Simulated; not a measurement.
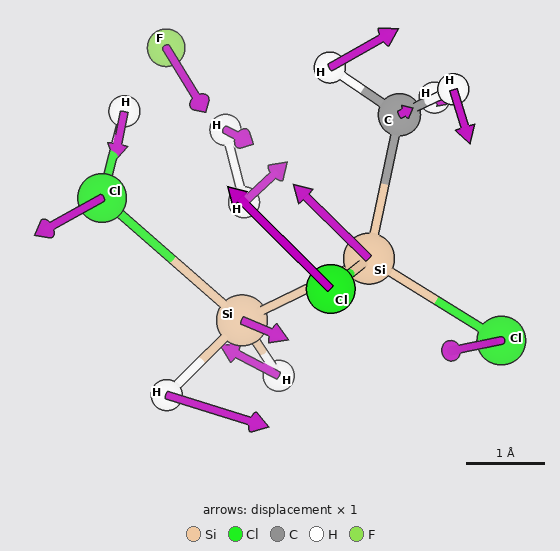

This is a constrained relaxation of CH₈Cl₃FSi₂. The starting structure is drawn; purple arrows show the displacements, at their true length. The two geometries are superimposed by the best rigid fit.

A ball-and-stick model, seen at a tilt.

The reaction that was planned forms Si1–Cl7, H6–F9, Si2–H8 and breaks Si1–Si2, H6–Cl7, H8–F9 (atoms numbered from 1 in input order).

Level of theory: RKS PBE0-D4/def2-SVP. Set-up: held fixed: the distance between atoms 1 (Si) and 7 (Cl), the distance between atoms 6 (H) and 9 (F), the distance between atoms 2 (Si) and 8 (H), the distance between atoms 1 (Si) and 2 (Si), the distance between atoms 6 (H) and 7 (Cl), the distance between atoms 8 (H) and 9 (F), counting from 1; force threshold 0.04 eV/Å; at most 150 steps.

> What did the optimiser do to the structure, and how much energy did it gain?

A Cl atom moves most after the best rigid fit: 1.90 Å. Largest moves by element: Cl 1.90 Å, H 1.51 Å, F 1.45 Å, Si 1.39 Å, C 0.22 Å. Some distances before and after: F–Si 4.338 → 1.732 Å, Cl–Si 3.517 → 2.087 Å, Cl–Si 2.040 → 3.433 Å, Cl–Si 2.605 → 3.565 Å. New bonds form: Cl–Si (3.52 → 2.09 Å), F–Si (4.34 → 1.73 Å). Bonds break: Cl–Si (2.04 → 3.43 Å). Among the angles between lasting bonds that change: H–Si–H 101.2° → 111.7°, Si–Si–H 117.3° → 109.9°, Si–Si–Cl 110.9° → 115.6°. The energy falls by 38.6 kcal/mol in 44 accepted moves (46 points after the start). The largest force component left free by the constraints goes from 1 to 0.04 eV/Å. The line search rejected the trial steps at points 10, 32 of the run, counted from 0. The run took about 60 s of wall time on a shared GPU.

Hardware: one NVIDIA H100 GPU, with 4 threads of AMD EPYC 7R13. The host and GPU were shared with other jobs. The program was a development build.
